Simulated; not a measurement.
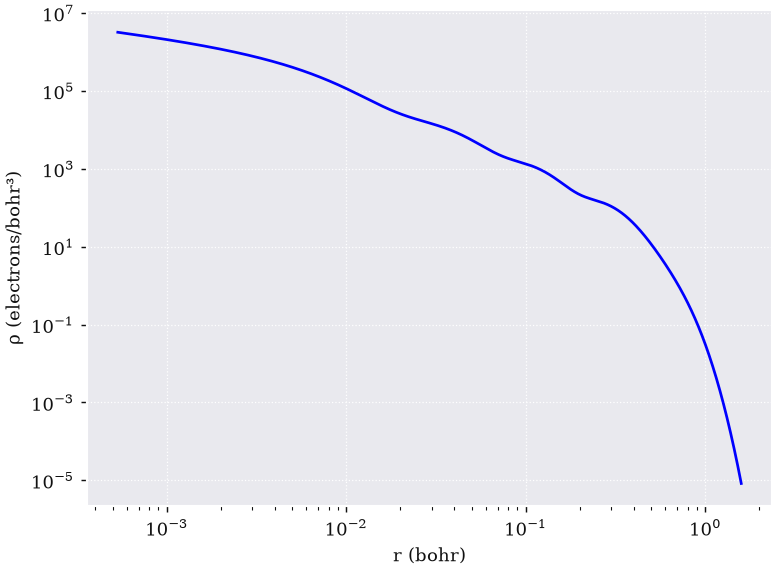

System: the Pu³²⁺ ion, configuration [Kr] 4d10 4f14 5s2. The calculation used the in-house radial solver at this level: Dirac Kohn-Sham, PBE, spin-unpolarised, spherical densities, point nucleus.

The plot shows the electron density ρ(r) on a logarithmic scale.

Question: What does the plot show?

Answer: The density falls from 3.2×10⁶ electrons/bohr³ at the inner end (r = 0.00053 bohr) to 0.001 at r = 1.26 bohr, a common measure of the size of an atom or ion. The highest occupied orbital, 5s (⟨r⟩ = 0.587 bohr, −1159 eV), is also the most diffuse and sets the fall-off far out: over the last part drawn ln ρ falls by 15 per bohr, against 2√(−2ε) = 18 for the pure exponential. The steps in the slope mark the shells; the radial density has its minima at 0.018, 0.073 and 0.21 bohr.

Time and hardware: the run behind this needed 0.17 s on one thread (processor not recorded).
